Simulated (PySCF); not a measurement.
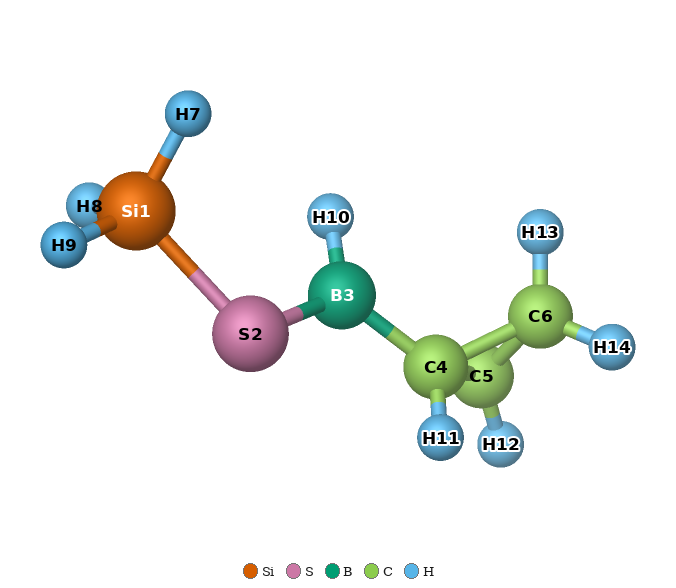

State: neutral, doublet. Computed geometry: GFN2-xTB optimisation. No frequency run is at hand to confirm it as a minimum. Level of theory: UKS B3LYP, pcH-1 on B C H S Si, non-relativistic (PySCF 2.14.0).

Give the isotropic hyperfine couplings (Fermi-contact term alone) of Si1, S2, B3, C4, C5, C6, H7, H8, H9, H10, H11, H12, H13, H14.

```csv
atom,isotope,a_iso (MHz)
Si1,29Si,−0.4
S2,33S,0.6
B3,11B,45.9
C4,13C,−8.4
C5,13C,300.4
C6,13C,−17.6
H7,1H,−0.2
H8,1H,0.0
H9,1H,0.8
H10,1H,−1.5
H11,1H,60.5
H12,1H,−4.7
H13,1H,78.3
H14,1H,50.8
```

The geometry is semi-empirical. Around B, Si such bond lengths and angles can be off by a tenth of an ångström or more and by several degrees, and values that hang on the shape move with them.

Cost: the PySCF run behind this (14 atoms in its input) needed 85 s of wall time on one thread of Intel Xeon at 2.7 GHz, with a peak memory of 0.94 GiB. The host was shared with other jobs, which can slow a run.
